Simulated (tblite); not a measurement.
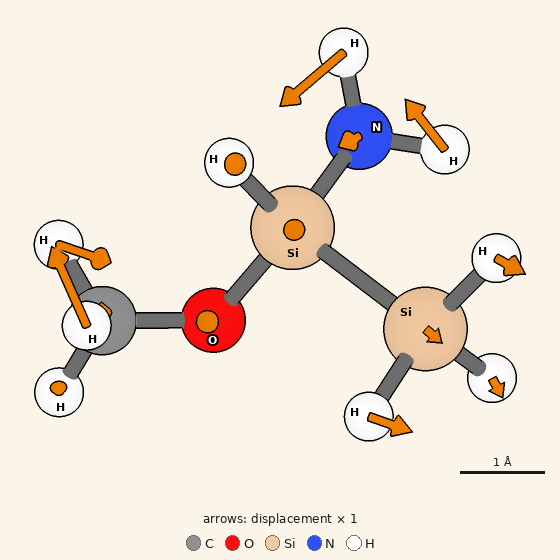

A relaxation of CH9NOSi2. The starting structure is drawn; orange arrows show the displacements, at their true length. The two geometries are superimposed by the best rigid fit.

Style: ball-and-stick. Shown at a tilt.

These are results of GFN2-xTB geometry optimisation, gas phase (tblite), not measurements. 

> Atoms of which element are displaced furthest, and by how much?

Hydrogen: up to 1.25 Å, against 0.74 Å for oxygen.

> Describe the change and its energy.

The energy falls by 15.4 kcal/mol in 163 geometry steps. An H atom moves most after the best rigid fit: 1.25 Å. By element the largest moves are H 1.25 Å, O 0.74 Å, N 0.37 Å, Si 0.37 Å, C 0.31 Å. Among the contacts that change: O–Si 1.720 → 1.627 Å, N–Si 1.797 → 1.732 Å, Si–Si 2.238 → 2.285 Å, H–N 1.042 → 1.009 Å. Bond angles that change, for instance: C–O–Si 113.7° → 128.4°, Si–Si–H 105.6° → 116.0°, Si–N–H 109.9° → 119.2°. Among other motions, groups turn about O–Si by about 65°, N–Si by about 60°. The run took 0.94 s on 1 thread of Arm Neoverse V1, with other jobs on the host.
